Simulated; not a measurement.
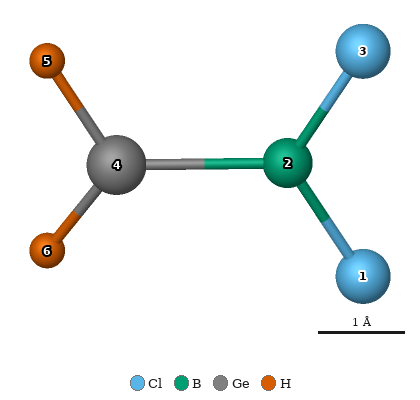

**Figure 1.** The structure as given in the input (ball-and-stick view, seen at a tilt; atoms are numbered from 1 in the order of the input). Sticks mark near contacts.

Single-point calculation of GeBH₂Cl₂

- system: GeBH₂Cl₂, multiplicity 2
- method: MP2/def2-SVP, UHF

The geometry was optimised with B3LYP/def2-SVP.

The input:
```yaml
crystal:
  periodic: [false, false, false]
  atoms:
    - {symbol: Cl, position_ang: [1.196319, -1.059183, 1.886009]}
    - {symbol: B, position_ang: [0.129946, -1.122160, 0.482737]}
    - {symbol: Cl, position_ang: [-0.410340, -2.685224, -0.129822]}
    - {symbol: Ge, position_ang: [-0.392884, 0.572556, -0.467759]}
    - {symbol: H, position_ang: [-1.474308, 0.587891, -1.559106]}
    - {symbol: H, position_ang: [-0.120631, 1.957620, 0.139041]}
basis:
  gaussian:
    orbitals: def2-SVP
magnetization:
  spin_polarized: true
  initial_magnetization: 1
correlation:
  method: mp2
  frozen_orbitals: {B: 1, Cl: 5, Ge: 9, H: 0}
```

Machine: 1 thread of Intel Xeon @ 2.50GHz (Skylake/Cascade Lake), 12 GiB of memory available, shared host.

Run as:
```bash
dft run input.yaml --threads 1 --pin off --max-ram 3480MiB --events-out events.jsonl --progress --plain --runs-dir runs
```

Log:
```
Functional definition: HF
  name "HF"
  exchange = exact_x
  correlation = 0
884 factors; integrals over basis functions are off by at most 1.5e-3 eV
mean field evaluation 1: about -82168.5263 eV, gradient 1.2e1 eV
mean field evaluation 2: about -82168.5635 eV, gradient 1.2e1 eV
mean field evaluation 4: about -82169.8949 eV, gradient 2.0e0 eV
mean field evaluation 8: about -82169.9486 eV, gradient 2.7e-1 eV
mean field -82169.95129918 eV, -3019.6900134513 hartree, gradient 9.9e-6 eV, S^2 0.763322; 0 other end points of the search recorded, 0 dependent functions left out
20 core orbitals not correlated: weight in the atoms' cores, before any rotation towards them, 1.000 or more for the frozen orbitals, at most 0.000 for the correlated occupied ones
reference -82169.95129918 eV, -3019.6900134513 hartree; 17, 16 occupied and 55, 56 virtual orbitals, 884 factors
second order -15.37777645 eV of doubles, -0.00000000 eV of singles
Total energy: -82185.32907563 eV, -3020.2551363124 hartree
```

Key numbers:

- outcome: converged
- total energy: −3020.255136 hartree
- SCF energy: −3019.690013 hartree
- MP2 energy: −3020.255136 hartree
- correlation energy: −0.565123 hartree
- basis functions: 92
- ⟨S²⟩: 0.763
- SCF solution under orbital rotations: stable
- wall time: 5.4 s
- peak memory: 0.24 GiB
